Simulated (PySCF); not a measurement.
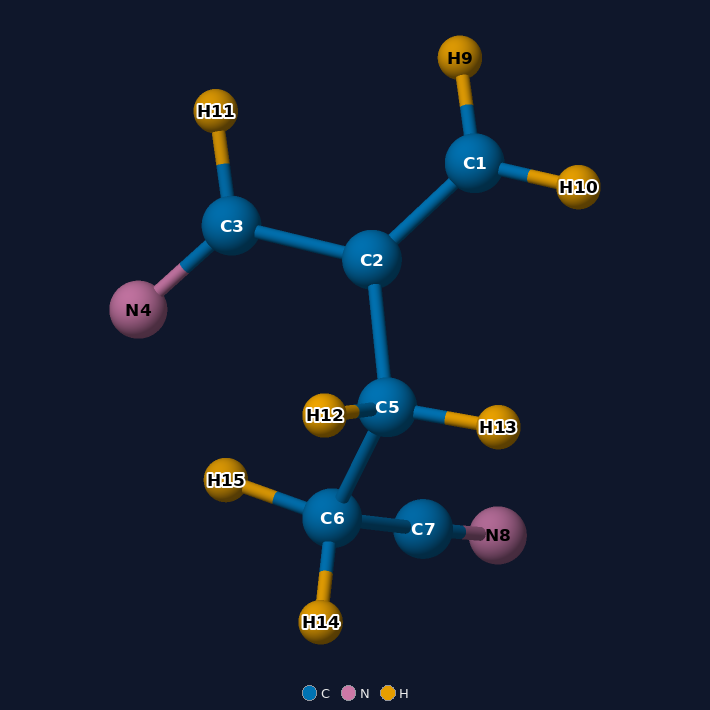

The species is neutral and a spin doublet. The computed structure is the end point of a GFN2-xTB optimisation. No frequency run is at hand to confirm it as a minimum. Properties computed with UKS B3LYP, pcH-1 on C H N, non-relativistic (PySCF 2.14.0).

Give the isotropic hyperfine couplings (Fermi-contact term alone) of C1, C2, C3, N4, C5, C6, C7, N8, H9, H10, H11, H12, H13, H14, H15.

```json
{"atom": "C1", "isotope": "13C", "a_iso (MHz)": "−5.6"}
{"atom": "C2", "isotope": "13C", "a_iso (MHz)": "76.0"}
{"atom": "C3", "isotope": "13C", "a_iso (MHz)": "−64.0"}
{"atom": "N4", "isotope": "14N", "a_iso (MHz)": "23.5"}
{"atom": "C5", "isotope": "13C", "a_iso (MHz)": "−6.2"}
{"atom": "C6", "isotope": "13C", "a_iso (MHz)": "36.8"}
{"atom": "C7", "isotope": "13C", "a_iso (MHz)": "−2.2"}
{"atom": "N8", "isotope": "14N", "a_iso (MHz)": "0.4"}
{"atom": "H9", "isotope": "1H", "a_iso (MHz)": "3.5"}
{"atom": "H10", "isotope": "1H", "a_iso (MHz)": "9.0"}
{"atom": "H11", "isotope": "1H", "a_iso (MHz)": "251.9"}
{"atom": "H12", "isotope": "1H", "a_iso (MHz)": "3.0"}
{"atom": "H13", "isotope": "1H", "a_iso (MHz)": "13.8"}
{"atom": "H14", "isotope": "1H", "a_iso (MHz)": "3.3"}
{"atom": "H15", "isotope": "1H", "a_iso (MHz)": "−12.3"}
```

Time and hardware: the PySCF run behind this (15 atoms in its input) took 58 s of wall time on one thread of Arm Neoverse V2, with a peak memory of 1 GiB. The host was shared with other jobs, which can slow a run.
